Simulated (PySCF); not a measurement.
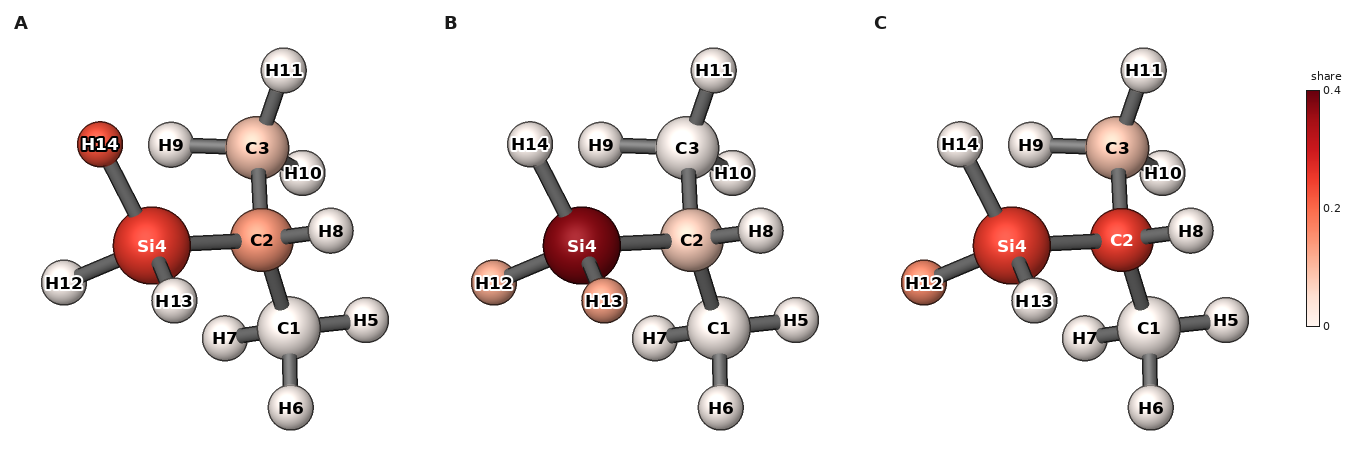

Each panel colours the atoms by their Löwdin share in one orbital (up to four of the largest shares; other atoms are shown as zero). Geometry: a distorted geometry made from a computed GFN2-xTB structure, not a minimum. Computed with PBE0/def2-SVPD (PySCF 2.14.0).

**The panels show the HOMO−1, HOMO, LUMO, in some order. Which is which?**

A: HOMO−1, −8.89 eV; Si4 0.25, H14 0.23, C2 0.14, C3 0.08
B: LUMO, 0.07 eV; Si4 0.37, H13 0.13, H12 0.12, C2 0.07
C: HOMO, −8.10 eV; C2 0.25, Si4 0.25, H12 0.16, C3 0.08

The TDDFT PBE0/def2-SVPD run behind this (14 atoms in its input) took 16 s of wall time on one thread (processor not recorded).
